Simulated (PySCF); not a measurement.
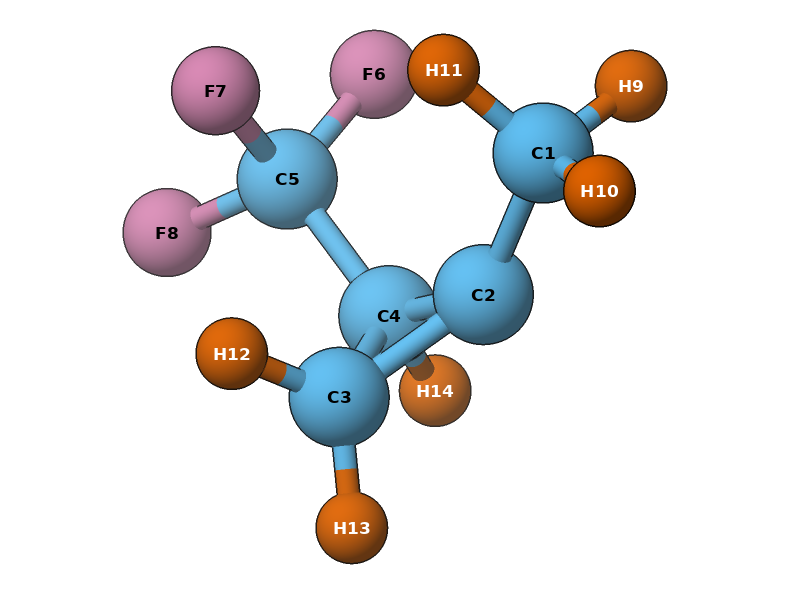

The species is neutral and a spin doublet. The geometry was computed by an optimisation with GFN2-xTB. No frequency run is at hand to confirm it as a minimum. Computed with UKS B3LYP, pcH-1 on C F H, non-relativistic (PySCF 2.14.0). Fermi-contact and spin-dipolar terms alone, no spin-orbit part.

### Which nucleus has the largest dipolar (anisotropic) hyperfine coupling?

13C at C2: principal values −77.1, −72.4, 149.5 MHz.

List the isotropic and dipolar parts for the nuclei with the largest dipolar parts, one of each equivalent set.

| atom | isotope | a_iso (MHz) | dipolar part (MHz) |
| --- | --- | --- | --- |
| C2 | 13C | 263.2 | −77.1, −72.4, 149.5 |
| F8 | 19F | 23.0 | −13.8, −13.6, 27.4 |
| H10 | 1H | 39.8 | −5.6, −5.1, 10.7 |
| H13 | 1H | 83.7 | −6.3, −3.9, 10.1 |
| H9 | 1H | 16.9 | −5.5, −4.6, 10.1 |
| H14 | 1H | 73.5 | −6.1, −3.5, 9.6 |
| F7 | 19F | 10.5 | −6.0, −1.7, 7.7 |
| H11 | 1H | 143.9 | −5.0, −2.0, 7.0 |

The PySCF run behind this (14 atoms in its input) needed 60 s (wall time) on one thread of Arm Neoverse V2, with a peak memory of 0.97 GiB. The host was shared with other jobs.
